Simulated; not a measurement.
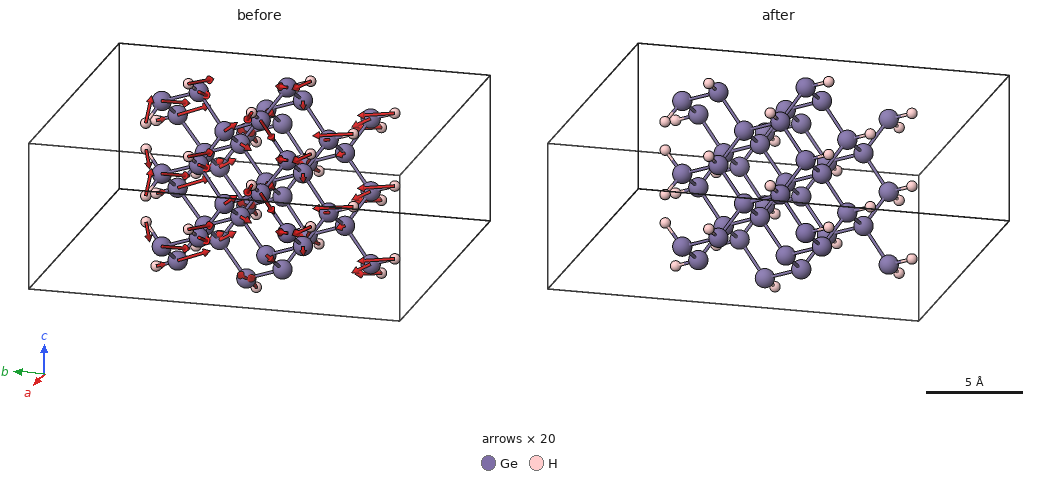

The structure of a wire of composition Ge17H12 before (left) and after (right) a relaxation, at one scale. The red arrows give the displacements, 20 times their true length.

Style: ball-and-stick. Shown: the 2 repeat of the cell, with the vacuum cut short, from a free direction.

Level of theory: DFT, PBEsol, PAW, plane waves. (plane-wave cutoff 420 eV; k-point mesh 1 × 1 × 8; no spin polarisation; atoms relaxed in a fixed cell; force threshold 0.03 eV/Å; at most 80 steps)

**Describe what moved and what it gained.**

The largest move relative to the structure's centre is that of an H atom, 0.11 Å. By element the largest moves are H 0.11 Å, Ge 0.10 Å. The cell doesn't change. Among the contacts that change: Ge–Ge 2.521 → 2.434 Å, Ge–Ge 2.504 → 2.425 Å, Ge–H 1.491 → 1.552 Å, Ge–Ge 2.485 → 2.434 Å. Among the angles between lasting bonds that change: H–Ge–H 112.7° → 105.5°, Ge–Ge–H 112.8° → 108.6°, Ge–Ge–H 106.5° → 110.6°. After 3 geometry steps the energy has fallen by 0.388 eV per cell of the calculation. The largest force component goes from 1.3 to 0.019 eV/Å. Cost: 4.2 s on 1 × NVIDIA GB200 with 8 threads of Arm Neoverse-V2, peak memory 2.3 GiB.
